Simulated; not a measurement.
```sh
dft run in.yaml --threads 2 --pin off --events-out ev --progress --plain --max-ram 4352MiB
```

```yaml
crystal:
  periodic: [false, false, false]
  atoms:
    - {symbol: C, position_ang: [0.339549, 2.722955, 0.373716]}
    - {symbol: N, position_ang: [0.207166, 1.567038, 0.221497]}
    - {symbol: C, position_ang: [0.008426, 0.249614, -0.134992]}
    - {symbol: C, position_ang: [0.196209, -0.639435, 0.854519]}
    - {symbol: H, position_ang: [-0.707382, -1.966609, -2.195000]}
    - {symbol: H, position_ang: [-0.552630, -1.330591, -1.797767]}
    - {symbol: H, position_ang: [0.059932, -1.702478, 0.659099]}
    - {symbol: H, position_ang: [0.485930, -0.374574, 1.880350]}
basis:
  gaussian: {orbitals: "def2-TZVPPD.json"}
total_charge: -1
hamiltonian: {xc: {name: B3LYP}, dispersion: d4}
```

Describe the molecule in this file.

It has 8 atoms: 3 carbon, 4 hydrogen and 1 nitrogen (C3H4N(-)). Judged by distances it falls into 2 fragments: C3H2N, H2. The point group is Cs. All atoms lie on one plane. Coordination: 1 N linear; 1 C bent; 1 C trigonal planar.

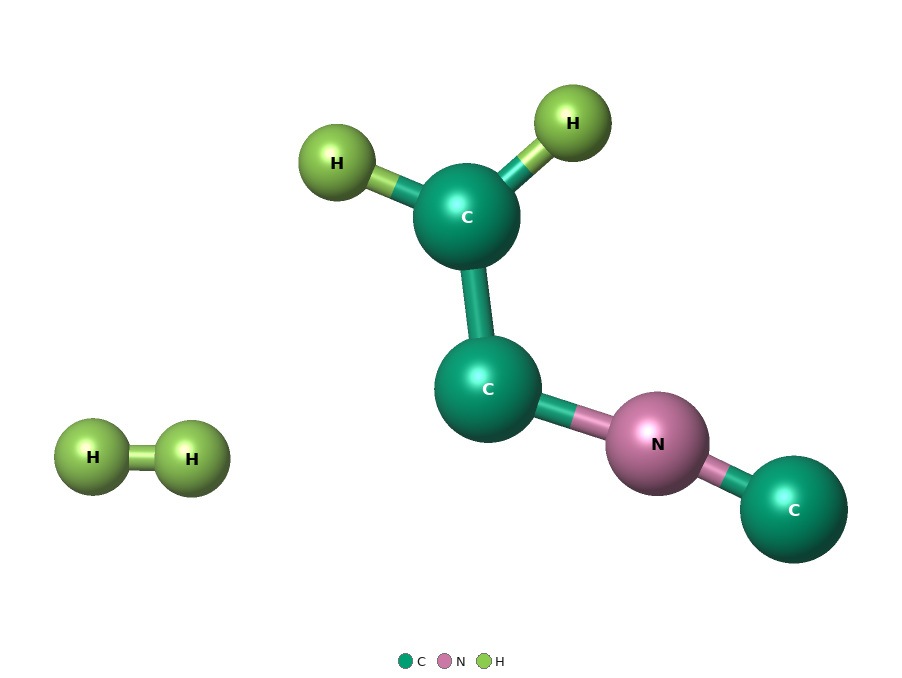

Cost: the B3LYP-D4/def2-TZVPPD run behind this (8 atoms in its input) took 3.5 s (wall time) on 2 threads of Arm Neoverse V1. The host was shared with other jobs. The program was a development build.
